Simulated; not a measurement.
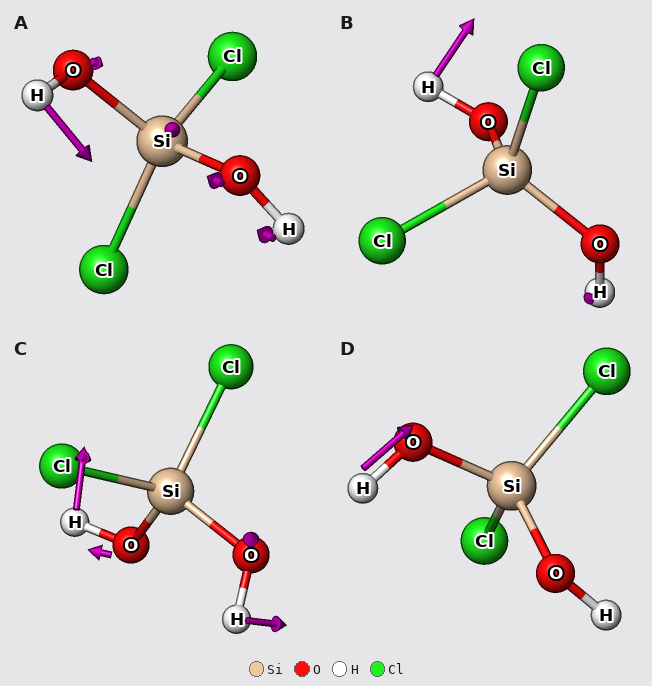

4 normal modes of one molecule or complex, as arrows. Harmonic vibrations computed with RKS PBE0-D4/def2-TZVP at a stationary point of the same level.

**Match the panels to the wavenumbers 166 cm⁻¹, 333 cm⁻¹, 928 cm⁻¹, 3915 cm⁻¹.**

A: 928 cm⁻¹
B: 166 cm⁻¹
C: 333 cm⁻¹
D: 3915 cm⁻¹, O–H stretching

A run of the PBE0-D4/def2-TZVP vibrational analysis behind this (7 atoms in its input) took 91 s of wall time on 4 threads of Arm Neoverse V1. The host was shared with other jobs. The program was a development build.
